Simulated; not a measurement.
# Single-point calculation, with input and output: SiH3OF (charge +1)

System: SiH3OF, charge +1, multiplicity 2.
Method: wB97M-V/def2-TZVPP, UKS.

The geometry was optimised with B3LYP/def2-SVP.

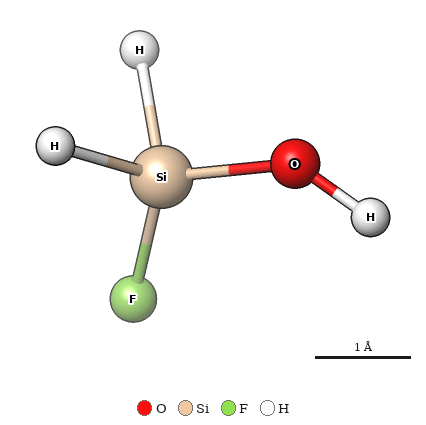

*The structure as given in the input (ball-and-stick view, seen at an oblique angle).*

### Input
```yaml
crystal:
  periodic: [false, false, false]
  atoms:
    - symbol: O
      position_ang: [-0.915721, 0.125938, -0.828992]
    - symbol: Si
      position_ang: [0.294384, -0.036636, 0.221833]
    - symbol: F
      position_ang: [0.112844, -0.951883, 1.495154]
    - symbol: H
      position_ang: [-1.822479, -0.234494, -0.880592]
    - symbol: H
      position_ang: [1.570496, -0.363048, -0.604276]
    - symbol: H
      position_ang: [0.802576, 1.396124, 0.550673]
basis:
  gaussian: {orbitals: def2-TZVPP}
magnetization: {spin_polarized: true, initial_magnetization: 1}
total_charge: 1
hamiltonian: {xc: {name: wB97M-V}}
```

Launch command:
```bash
dft run in.yaml --threads 1 --pin off --max-ram 3480MiB --events-out events.jsonl --progress --plain --runs-dir runs
```

### What the program printed
```
Functional definition: wB97M-V
  name "wB97M-V"
  parameter omega = 0.3/bohr
  parameter cx = 0.15
  parameter cx01 = 1.007
  parameter cx10 = 0.259
  parameter css00 = 0.443
  parameter css04 = -1.437
  parameter css10 = -4.535
  parameter css20 = -3.390
  parameter css43 = 4.278
  parameter cos00 = 1.000
  parameter cos10 = 1.358
  parameter cos20 = 2.924
  parameter cos21 = -8.812
  parameter cos60 = -1.390
  parameter cos61 = 9.142
  parameter b = 6.0
  parameter c = 0.01
  gx(w, u) = 1 - cx + cx01*u + cx10*w
  gss(w, u) = css00 + css04*u^4 + css10*w + css20*w^2 + css43*w^4*u^3
  gos(w, u) = cos00 + cos10*w + (cos20 + cos21*u)*w^2 + (cos60 + cos61*u)*w^6
  exchange = spin_sum(e_x_unif_sr(omega)*gx(b97_w, b97_u_x)) + cx*exact_x_sr(omega) + exact_x_lr(omega)
  correlation = spin_sum(e_c_pw_mod_same_spin*gss(b97_w, b97_u_same))
      + integral(e_c_pw_mod_opposite_spin*gos(b97_w_opposite, b97_u_opposite)) + vv10(b, c)
775 factors; their error is unknown
169 factors; integrals over basis functions are off by at most 1.3e-5 eV
mean field evaluation 1: about -12669.1786 eV, gradient 6.6e1 eV
mean field evaluation 2: about -12655.3578 eV, gradient 9.0e1 eV
mean field evaluation 4: about -12682.4031 eV, gradient 6.2e0 eV
mean field evaluation 8: about -12682.5319 eV, gradient 1.4e-1 eV
mean field evaluation 16: about -12682.5320 eV, gradient 9.1e-5 eV
mean field -12682.53199525 eV, -466.0744542964 hartree, gradient 3.3e-5 eV, S^2 0.760231; 0 other end points of the search recorded, 0 dependent functions left out
reference -12682.53203290 eV, -466.0744556801 hartree; 17, 16 occupied and 129, 130 virtual orbitals, 775 factors
Total energy: -12682.53203290 eV, -466.0744556801 hartree
```

### Summary

- outcome: converged
- total energy: −466.074456 hartree
- basis functions: 146
- ⟨S²⟩: 0.760
- SCF solution under orbital rotations: stable
- hardware: 1 thread of Arm Neoverse V1, 24 GiB of memory available, shared host
- wall time: 17 s
- peak memory: 0.4 GiB
